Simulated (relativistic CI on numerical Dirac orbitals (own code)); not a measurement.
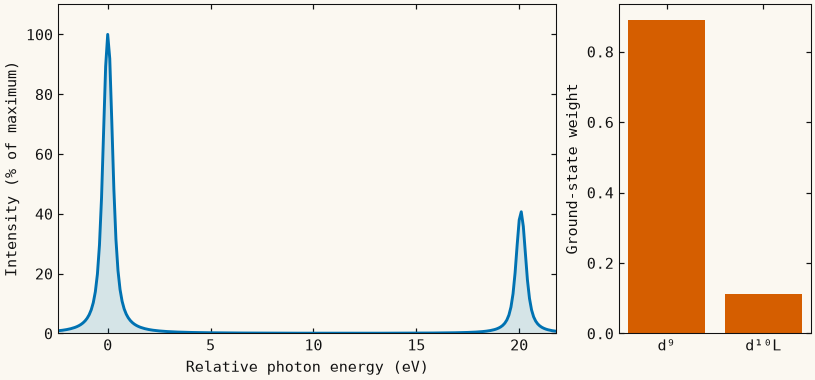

L₂,₃ X-ray absorption of nominal Cu²⁺ (d⁹) with Δ = 5.4, U_dd = 6.7, U_pd = 8, 10Dq = 1.5 (ligand 0.6), V(eg) = 2.4, V(t2g) = −1.12 eV, final-state hopping scaled by 1. Charge-transfer multiplet model of a cubic metal–ligand cluster, up to 1 ligand hole (L), atomic integrals computed for Dirac–Coulomb–Breit ions and scaled by 0.7, 20 K, Voigt broadening (Lorentzian 0.4 eV, Gaussian 0.3 eV). Energies are counted from the highest peak in the lower part of the range.

> Describe the spectrum and the ground state.

The main maxima lie at 0.0 eV (100) and 20.1 eV (41), heights in % of the largest. The features below about 12 eV belong to the L₃ edge, those above mostly to the L₂ edge. The ground state is 89 % d⁹ and 11 % d¹⁰L, with 9.11 d electrons and S = 0.50.
